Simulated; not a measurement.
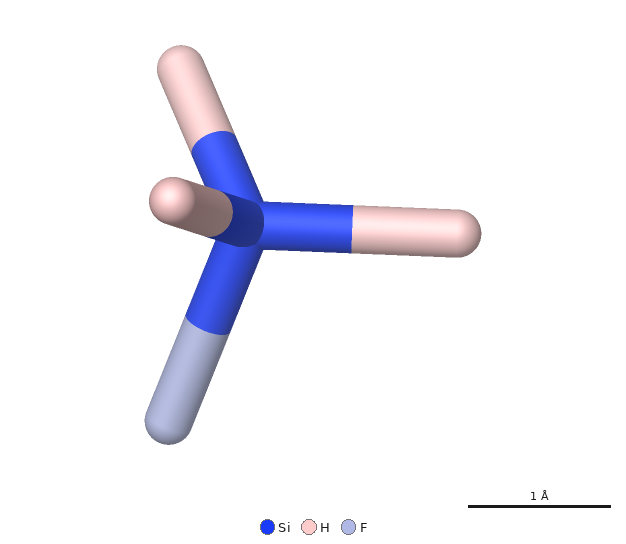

Computed geometry: PBE0-D4/def2-TZVP optimisation.

Description:

The molecule is FH₃Si. The point group is C3v. Coordination: 1 Si tetrahedral.

The PBE0-D4/def2-TZVP relaxation behind this (5 atoms in its input) took 1.4 s (wall time) on 8 threads of Arm Neoverse V2. The host was shared with other jobs. The program was a development build.
